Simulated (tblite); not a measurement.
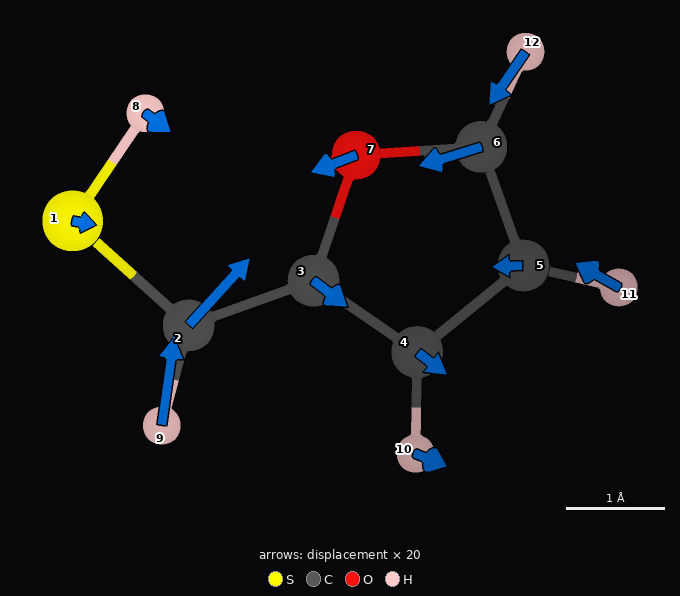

A relaxation of C5H5OS (multiplicity 2). The starting structure is drawn; blue arrows show the displacements, magnified 20 times. The two geometries are superimposed by the best rigid fit.

The picture is a ball-and-stick view, seen at a tilt.

All numbers below come from tblite 0.8.0, GFN2-xTB geometry optimisation, gas phase. 

Question: What happened in the run?

Answer: The energy falls by 7.61 kJ/mol in 23 geometry steps. C2 moves most after the best rigid fit: 0.048 Å. By element the largest moves are C 0.048 Å, H 0.047 Å, O 0.028 Å, S 0.014 Å. Some distances before and after: C2–C3 1.406 → 1.380 Å, C4–C5 1.419 → 1.401 Å, C5–H11 1.085 → 1.071 Å, S1–C2 1.742 → 1.730 Å. Bond angles that change, for instance: C2–C3–O7 125.1° → 121.2°, S1–C2–C3 121.0° → 124.3°, S1–C2–H9 117.8° → 115.0°. The run took 0.11 s on 1 thread of Arm Neoverse V1 (shared host).
